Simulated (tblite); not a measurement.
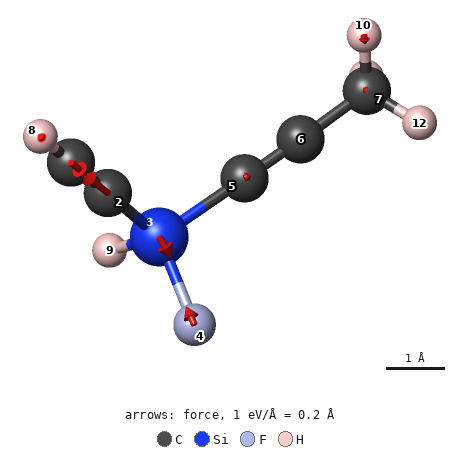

Starting geometry of C$_{5}$H$_{5}$FSi with the computed forces as red arrows. A ball-and-stick model, seen from a free direction.

The calculation used GFN2-xTB geometry optimisation, gas phase (tblite 0.8.0). 

Q: What follows when this structure is relaxed?

A: It isn't relaxed: the largest force vector, on a C atom, is 4.44 eV/Å. The final displacements follow the starting forces only in part (cosine between the two patterns 0.50). The energy falls by 0.228 eV in 31 geometry steps. The atom that moves furthest after the best rigid fit is the F atom (0.10 Å). Largest moves by element: F 0.10 Å, H 0.06 Å, C 0.02 Å, Si 0.02 Å. Some distances before and after: F–Si 1.713 → 1.615 Å, C–Si 1.804 → 1.848 Å, C–C 1.236 → 1.201 Å, C–H 1.118 → 1.090 Å. Among the angles between lasting bonds that change: F–Si–H 107.6° → 105.2°, F–Si–C 105.6° → 107.9°, C–Si–H 111.9° → 114.2°. The run took 0.27 s on 1 thread of Arm Neoverse N1, on a shared host.
